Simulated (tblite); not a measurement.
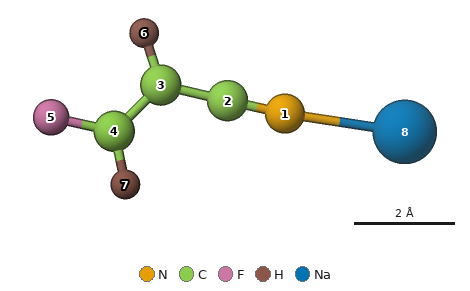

Figure 1. The structure as given in the input (ball-and-stick view, seen at a tilt; atoms are numbered from 1 in the order of the input). Sticks mark near contacts.

# Geometry relaxation, with input and output: C3H2FNNa (charge +1)

System: C3H2FNNa, charge +1.
Method: GFN2-xTB geometry optimisation, gas phase (tblite 0.8.0).

## The input
```
{"job": {"kind": "relax", "xc": "GFN2-xTB", "basis": "xTB"}, "charge": 1, "multiplicity": 1}
N      2.549100    -0.353900    -0.043500
C      1.423200     0.030500    -0.032400
C      0.110300     0.484100     0.020500
C     -0.942500    -0.342300    -0.040100
F     -2.184200     0.070400     0.004800
H     -0.095600     1.568200     0.054300
H     -0.850900    -1.440900    -0.075400
Na     4.946400    -0.956500    -0.235300
```

The first line tells a small driver script what to run in tblite; the rest is the geometry in Å.

Machine: 1 CPU thread, shared host.

Run as:
```bash
OMP_NUM_THREADS=1 python <driver script> task.json out
```

## The program's output
```
step      E/eV     max force
  0    -404.77600    4.072
  1    -404.39185   13.780
  2    -404.86894    1.251
  3    -404.88077    0.467
  4    -404.89084    0.618
  5    -404.89652    0.630
  6    -404.90615    0.333
  7    -404.91525    0.607
  8    -404.92876    0.925
  9    -404.94191    0.814
 10    -404.95410    0.335
 11    -404.96223    0.248
 12    -404.96573    0.269
 13    -404.96690    0.106
 14    -404.96720    0.051
 15    -404.96746    0.085
 16    -404.96777    0.114
 17    -404.96800    0.069
 18    -404.96812    0.031
 19    -404.96820    0.057
 20    -404.96829    0.070
 21    -404.96836    0.045
 22    -404.96839    0.017
 23    -404.96842    0.030
 24    -404.96846    0.056
 25    -404.96852    0.061
 26    -404.96856    0.036
 27    -404.96859    0.015
 28    -404.96861    0.031
 29    -404.96864    0.042
 30    -404.96866    0.031
 31    -404.96867    0.010
```

## Trajectory as extended XYZ (Å, eV, eV/Å), 13 of the 32 frames kept, from step=0 to step=31
```
8
Properties=species:S:1:pos:R:3:forces:R:3 step=0 energy=-404.77600
N     2.5491   -0.3539   -0.0435   -3.8190   1.4130  -0.0530
C     1.4232    0.0305   -0.0324    3.8220  -1.2920   0.0910
C     0.1103    0.4841    0.0205   -0.3340   0.6180  -0.1990
C    -0.9425   -0.3423   -0.0401    0.1390  -0.8890   0.1700
F    -2.1842    0.0704    0.0048    0.2650   0.0970  -0.0470
H    -0.0956    1.5682    0.0543    0.3960  -0.5360   0.0380
H    -0.8509   -1.4409   -0.0754   -0.1450   0.5180  -0.0410
Na    4.9464   -0.9565   -0.2353   -0.3250   0.0710   0.0390
8
Properties=species:S:1:pos:R:3:forces:R:3 step=3 energy=-404.88077
N     2.5274   -0.3431   -0.0461   -0.3980   0.2360  -0.0620
C     1.4336    0.0278   -0.0284    0.1380  -0.0330   0.0750
C     0.1076    0.4863    0.0141    0.1250   0.0330  -0.1230
C    -0.9344   -0.3529   -0.0346    0.0190  -0.1780   0.1100
F    -2.1753    0.0719    0.0034    0.2310   0.0370  -0.0300
H    -0.0847    1.5576    0.0554    0.2560  -0.1700   0.0250
H    -0.8543   -1.4338   -0.0767   -0.0560   0.0060  -0.0310
Na    4.9361   -0.9542   -0.2341   -0.3140   0.0690   0.0370
8
Properties=species:S:1:pos:R:3:forces:R:3 step=5 energy=-404.89652
N     2.5162   -0.3323   -0.0508    0.6180  -0.1110  -0.0470
C     1.4286    0.0307   -0.0232   -0.4120   0.1270  -0.0020
C     0.1104    0.4818    0.0056    0.0620   0.0580   0.0180
C    -0.9266   -0.3584   -0.0270   -0.0920  -0.1430  -0.0050
F    -2.1610    0.0748    0.0014    0.0070   0.0690   0.0000
H    -0.0673    1.5481    0.0572    0.1280   0.0420   0.0040
H    -0.8581   -1.4358   -0.0789   -0.0010  -0.1130  -0.0020
Na    4.9137   -0.9493   -0.2314   -0.3100   0.0710   0.0350
8
Properties=species:S:1:pos:R:3:forces:R:3 step=8 energy=-404.92876
N     2.5366   -0.3032   -0.0681   -0.3540   0.1440   0.0590
C     1.4314    0.0304   -0.0173    0.8500  -0.3150  -0.1840
C     0.1168    0.4672   -0.0056    0.2110  -0.0420   0.2130
C    -0.9159   -0.3810   -0.0143   -0.1460   0.1240  -0.1810
F    -2.1349    0.0924   -0.0021   -0.1600  -0.1040   0.0420
H    -0.0079    1.5404    0.0611   -0.1640   0.0040  -0.0390
H    -0.8666   -1.4641   -0.0829    0.0080   0.1220   0.0650
Na    4.7963   -0.9225   -0.2179   -0.2450   0.0670   0.0250
8
Properties=species:S:1:pos:R:3:forces:R:3 step=10 energy=-404.95410
N     2.5686   -0.2844   -0.0778   -0.2700   0.0560   0.0420
C     1.4569    0.0197   -0.0264    0.2750  -0.1370  -0.1010
C     0.1345    0.4520    0.0026    0.1150  -0.1210   0.0960
C    -0.9142   -0.3881   -0.0188    0.1400   0.2540  -0.1020
F    -2.1300    0.0996   -0.0014    0.0210  -0.1640   0.0270
H     0.0253    1.5356    0.0611   -0.1830  -0.2510  -0.0260
H    -0.8721   -1.4783   -0.0809   -0.0180   0.3310   0.0510
Na    4.6869   -0.8966   -0.2054   -0.0790   0.0320   0.0120
8
Properties=species:S:1:pos:R:3:forces:R:3 step=13 energy=-404.96690
N     2.5770   -0.2851   -0.0766    0.0790  -0.0590  -0.0130
C     1.4665    0.0114   -0.0354   -0.1040   0.0140   0.0180
C     0.1470    0.4455    0.0113    0.0010   0.0150  -0.0560
C    -0.9095   -0.3761   -0.0277    0.0190  -0.0140   0.0300
F    -2.1308    0.0913    0.0012    0.0390   0.0340   0.0060
H     0.0149    1.5209    0.0594   -0.0480  -0.0170   0.0170
H    -0.8725   -1.4586   -0.0769    0.0300   0.0120  -0.0100
Na    4.6632   -0.8897   -0.2025   -0.0170   0.0150   0.0080
8
Properties=species:S:1:pos:R:3:forces:R:3 step=16 energy=-404.96777
N     2.5766   -0.2893   -0.0777   -0.0900  -0.0130   0.0060
C     1.4654    0.0099   -0.0345    0.1100  -0.0170  -0.0230
C     0.1479    0.4461    0.0058    0.0080   0.0040   0.0120
C    -0.9070   -0.3763   -0.0252   -0.0080  -0.0010  -0.0150
F    -2.1262    0.0949    0.0022   -0.0050   0.0180   0.0140
H     0.0087    1.5189    0.0612   -0.0220   0.0320  -0.0010
H    -0.8689   -1.4572   -0.0777    0.0150  -0.0340  -0.0010
Na    4.6594   -0.8874   -0.2012   -0.0080   0.0110   0.0080
8
Properties=species:S:1:pos:R:3:forces:R:3 step=18 energy=-404.96812
N     2.5760   -0.2947   -0.0778   -0.0200  -0.0240   0.0020
C     1.4667    0.0094   -0.0357   -0.0020   0.0210  -0.0200
C     0.1488    0.4471    0.0039   -0.0010   0.0050   0.0250
C    -0.9061   -0.3761   -0.0251    0.0100  -0.0010  -0.0190
F    -2.1247    0.0976    0.0038    0.0090  -0.0090   0.0130
H     0.0028    1.5196    0.0620    0.0110   0.0050  -0.0080
H    -0.8659   -1.4577   -0.0782   -0.0060  -0.0050   0.0000
Na    4.6582   -0.8856   -0.2001   -0.0030   0.0080   0.0070
8
Properties=species:S:1:pos:R:3:forces:R:3 step=21 energy=-404.96836
N     2.5735   -0.3012   -0.0778    0.0290  -0.0170  -0.0090
C     1.4670    0.0115   -0.0386   -0.0440   0.0080   0.0050
C     0.1492    0.4485    0.0054   -0.0020   0.0080  -0.0100
C    -0.9044   -0.3764   -0.0271    0.0060   0.0010   0.0100
F    -2.1226    0.0981    0.0066    0.0010  -0.0170   0.0060
H     0.0008    1.5210    0.0615    0.0130   0.0000  -0.0010
H    -0.8647   -1.4585   -0.0787   -0.0020   0.0140  -0.0070
Na    4.6571   -0.8835   -0.1984   -0.0010   0.0050   0.0070
8
Properties=species:S:1:pos:R:3:forces:R:3 step=23 energy=-404.96842
N     2.5725   -0.3034   -0.0784   -0.0160   0.0010  -0.0070
C     1.4663    0.0121   -0.0392    0.0230  -0.0190   0.0020
C     0.1491    0.4494    0.0051    0.0020   0.0030  -0.0100
C    -0.9035   -0.3765   -0.0270   -0.0060   0.0070   0.0090
F    -2.1218    0.0972    0.0077   -0.0140  -0.0100   0.0050
H     0.0014    1.5215    0.0613    0.0050   0.0110   0.0010
H    -0.8645   -1.4582   -0.0794    0.0060   0.0020  -0.0070
Na    4.6563   -0.8825   -0.1974    0.0000   0.0030   0.0070
8
Properties=species:S:1:pos:R:3:forces:R:3 step=26 energy=-404.96856
N     2.5704   -0.3093   -0.0811   -0.0310   0.0130  -0.0010
C     1.4656    0.0109   -0.0404    0.0290  -0.0180  -0.0110
C     0.1492    0.4518    0.0033   -0.0020  -0.0060   0.0060
C    -0.9028   -0.3752   -0.0255   -0.0110   0.0040  -0.0080
F    -2.1229    0.0934    0.0115   -0.0080   0.0100   0.0070
H     0.0034    1.5242    0.0610    0.0030   0.0020   0.0000
H    -0.8627   -1.4566   -0.0819    0.0180  -0.0050   0.0010
Na    4.6556   -0.8799   -0.1939    0.0020   0.0000   0.0060
8
Properties=species:S:1:pos:R:3:forces:R:3 step=28 energy=-404.96861
N     2.5695   -0.3114   -0.0822    0.0140   0.0010  -0.0030
C     1.4653    0.0099   -0.0417   -0.0300   0.0040  -0.0070
C     0.1492    0.4525    0.0030   -0.0050  -0.0040   0.0030
C    -0.9032   -0.3744   -0.0256   -0.0010  -0.0030  -0.0060
F    -2.1239    0.0926    0.0134    0.0050   0.0090   0.0050
H     0.0041    1.5253    0.0609    0.0060  -0.0100   0.0010
H    -0.8609   -1.4560   -0.0828    0.0100   0.0040   0.0020
Na    4.6557   -0.8788   -0.1922    0.0020   0.0000   0.0050
8
Properties=species:S:1:pos:R:3:forces:R:3 step=31 energy=-404.96867
N     2.5683   -0.3124   -0.0838    0.0090   0.0000  -0.0040
C     1.4640    0.0085   -0.0437   -0.0080   0.0040  -0.0030
C     0.1486    0.4525    0.0028    0.0000   0.0000  -0.0040
C    -0.9037   -0.3740   -0.0260    0.0020  -0.0010   0.0020
F    -2.1243    0.0927    0.0158    0.0020   0.0000   0.0020
H     0.0058    1.5253    0.0610   -0.0010  -0.0020   0.0030
H    -0.8581   -1.4554   -0.0835   -0.0070   0.0010   0.0000
Na    4.6553   -0.8777   -0.1898    0.0020  -0.0010   0.0050
```

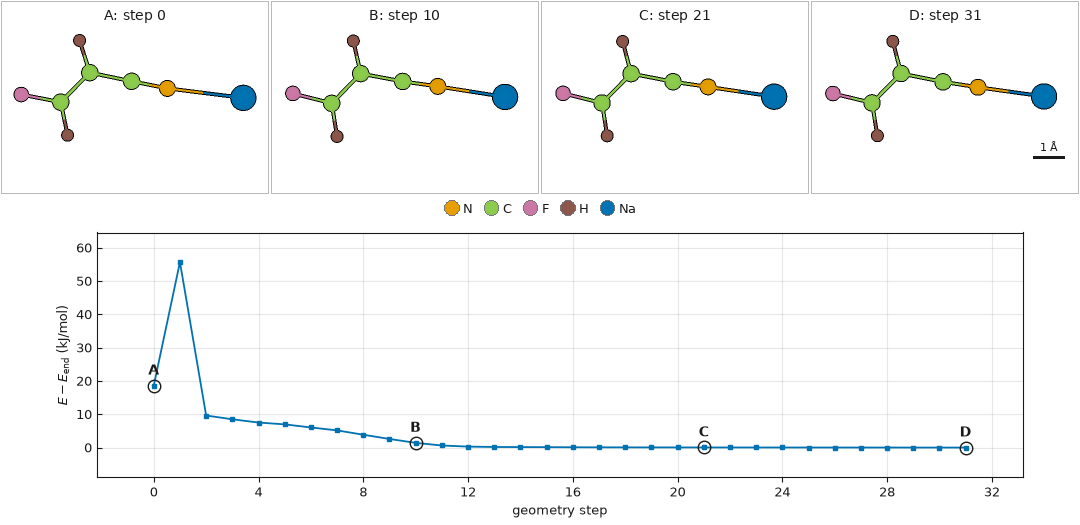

Figure 2. Frames of the relaxation (ball-and-stick view, seen on its broad side) above the curves, on which the letters mark them (steps are counted from 0).

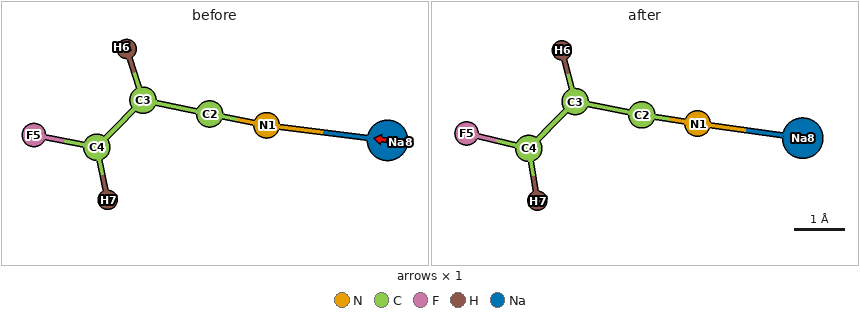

Figure 3. Before (left) and after (right) the relaxation, at one scale (ball-and-stick view, seen on its broad side). The red arrows give the displacements, at true length. The atom that moves furthest after the best rigid fit is Na8 (0.30 Å). By element the largest moves are Na 0.30 Å, H 0.11 Å, F 0.07 Å, N 0.06 Å, C 0.05 Å. Among the contacts that change: N1–Na8 2.479 → 2.165 Å, N1–C2 1.190 → 1.151 Å, C3–H6 1.104 → 1.084 Å. Among the angles that change: C2–N1–Na8 173.9° → 178.7°, C2–C3–H6 119.9° → 116.3°, C4–C3–H6 117.4° → 120.6°. The energy falls by 18.6 kJ/mol in 31 geometry steps. Largest force component: 3.8 eV/Å at the start, 0.009 eV/Å at the end. (Atoms are counted from 1 in the order of the input.)

## Results in brief

- outcome: converged
- total energy: −404.9687 eV
- peak memory: 0.39 GiB

Timing: the GFN2-xTB geometry optimisation behind this (8 atoms in its input) took 0.08 s (wall time) on one thread of Arm Neoverse V2. The machine was shared, so the time is rough.
